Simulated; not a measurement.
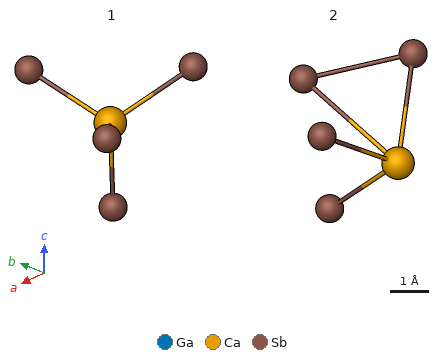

Two geometries of a defect cell of composition Ga30Ca2Sb32, drawn at one scale. One is the start of a relaxation, the other its converged end. The picture is a ball-and-stick view of the atoms within 4.2 Å of the atom that moves most (axes of the cell of the calculation (origin shifted)), seen from a free direction.

All numbers below come from an electronic-structure code, DFT, PBEsol, PAW, plane waves. (plane-wave cutoff 420 eV; k-point mesh 1 × 1 × 1; mesh shifted by (0.25, 0.25, 0.25); no spin polarisation; atoms relaxed in a fixed cell; force threshold 0.03 eV/Å; at most 80 steps)

> Which one is relaxed?

Structure 2 is the relaxed one. Over 17 accepted moves (18 points after the start) the energy falls by 4.384 eV per cell of the calculation. Largest force component: 3.2 eV/Å at the start, 0.028 eV/Å at the end. The line search rejected the trial step at point 16 of the run. The largest move is that of a Ca atom, 2.12 Å along [−1 −1 −1]. By element the largest moves are Ca 2.12 Å, Sb 1.41 Å, Ga 0.33 Å. The cell stays as it was. Among the contacts that change: Sb–Sb 4.332 → 2.972 Å, Ca–Sb 2.651 → 3.528 Å, Ca–Sb 2.684 → 3.193 Å, Ca–Sb 2.582 → 2.962 Å. Bond angles that change, for instance: Sb–Ca–Sb 109.9° → 66.5°, Sb–Ca–Sb 108.4° → 66.5°, Sb–Ca–Sb 111.7° → 99.4°.

The PBEsol relaxation behind this (64 atoms in its input) took 36 s on one NVIDIA GB300 GPU, with 8 threads of Arm Neoverse V2. Launch command: `dft run in.yaml --threads 8 --pin off --max-ram 118750MiB --runs-dir r --events-out ev --progress --plain --backend cuda --devices 0,`. The host was shared, and the program was a development build.
